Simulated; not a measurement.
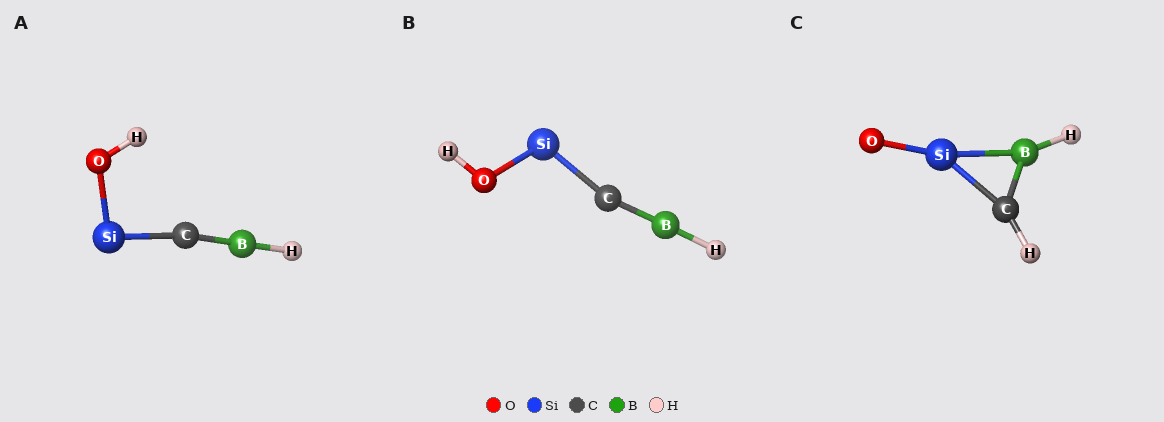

3 stationary structures of one formula. State: charge −1, singlet. Geometries: PBE0-D4/def2-TZVPD. Electronic energies: PBE0-D4/def2-TZVPD, without zero-point energy. No frequency run is at hand to confirm each as a minimum.

Question: Rank them by energy, lowest first.

Answer: C is lowest (Cs); A lies 14.9 kcal/mol above it (Cs), B lies 18.3 kcal/mol above it (Cs).

Time and hardware: 3 timed runs behind this (PBE0-D4/def2-TZVPD; inputs of 6 atoms) took 29 to 38 s of wall time each, on 2 threads of Arm Neoverse V1. The hosts were shared, so the times are rough. The program was a development build.
